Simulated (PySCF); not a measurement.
```xyz
23

C    -2.2147    1.5123   -0.5590
N    -0.8587    1.0165   -0.4610
Si   -0.2043    0.2426    0.9215
O    -1.1629   -0.9495    1.4559
C    -1.8082   -1.9950    0.7851
C     1.5392   -0.3184    0.3214
C     1.4971   -1.1878   -0.9306
C     2.2600    0.9510    0.0882
O     2.2501    1.6012   -0.9302
O     2.8970    1.3911    1.1912
H    -2.5741    1.4189   -1.5858
H    -2.2966    2.5606   -0.2575
H    -2.8512    0.9207    0.0945
H    -0.2231    1.5298   -1.0566
H    -0.0971    0.9562    2.1921
H    -2.6708   -2.2929    1.3835
H    -2.1441   -1.6832   -0.2047
H    -1.1373   -2.8509    0.6809
H     2.0220   -0.8434    1.1446
H     1.1301   -0.6089   -1.7736
H     2.4936   -1.5533   -1.1763
H     0.8445   -2.0438   -0.7811
H     3.3047    2.2531    1.0136
```

Geometry: GFN2-xTB.

The calculation used PBE0/pcSseg-1, SCF density, gas phase, non-relativistic in PySCF.

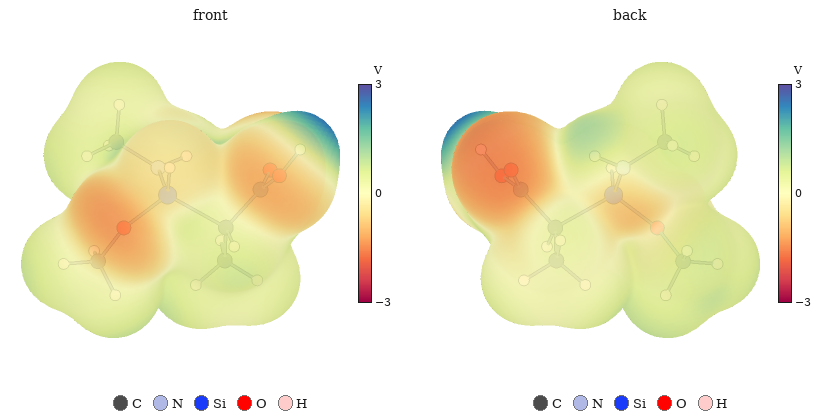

C5H13NO3Si. The electrostatic potential painted on the density surface at 0.002 e/bohr³, seen from the front and from behind; the colour scale runs from red (negative) to blue (positive).

Where is the surface potential most negative and most positive?

The most negative region (about −1.6 V) lies over O9, the most positive (about +2.4 V) over H23. O9 is a likely acceptor of a hydrogen bond.

What dipole moment does the calculation give?

Its dipole moment is 1.14 D.

Cost: the PBE0/pcSseg-1 NMR shielding run behind this (23 atoms in its input) took 3.1 min (wall time) on one thread of Intel Xeon at 2.5 GHz, with a peak memory of 1.1 GiB. The host was shared with other jobs, which can slow a run.
